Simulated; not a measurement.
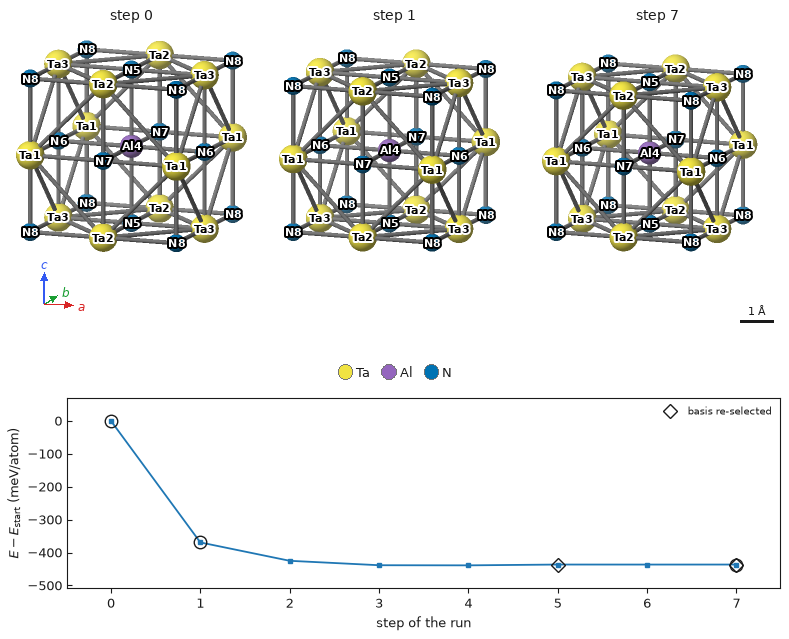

Frames of a relaxation of solid Ta$_{3}$AlN$_{4}$ (a generated structure, set up in Pm-3m) (coarse preliminary run), marked on the history of the run. The picture is a ball-and-stick view of the cell of the calculation, seen slightly off an axis.

Level of theory: DFT PBE, scalar-relativistic, plane waves, PAW. Settings: plane-wave cutoff 420 eV; k-point mesh 4 × 4 × 4; occupations gaussian; smearing width 0.1 eV; no spin polarisation; cell and atoms relaxed; force threshold 0.04 eV/Å; at most 70 steps.

**Describe the path.**

No atom moves by more than 0.005 Å relative to the cell. Cell: a = b = c 4.748 → 4.381 Å (−7.7 %). Volume −21.4 %. Near-neighbour distances that change, for instance: Ta1–Ta2 3.357 → 3.098 Å, Ta1–N6 2.374 → 2.190 Å, Al4–N5 2.374 → 2.190 Å. The space group stays Pm-3m (No. 221). The energy falls by 436 meV per atom in 5 accepted moves (7 points after the start). All forces vanish by symmetry, so only the cell relaxes. Pressure: −39.96 GPa at the start and 0.00 GPa at the end. At 2 points the geometry stayed and the basis and grid were re-selected for the new cell (energy shift of 2.5 meV per atom at most each time). Energy changes below include the shifts from bases selected anew. From step 0 to 1: volume −13.9 %, energy −369 meV per atom. From step 1 to 7: volume −8.7 %, energy −67.2 meV per atom.

Cost: the PBE cell relaxation behind this (8 atoms in its input) took 21 s of wall time on one thread of Arm Neoverse V1, with a peak memory of 0.37 GiB. Command: `dft run input.yaml --threads 1 --pin off --max-ram 2560MiB --backend cpu --events-out ev --progress --plain --runs-dir out`. The host was shared with other jobs. The program was a development build.
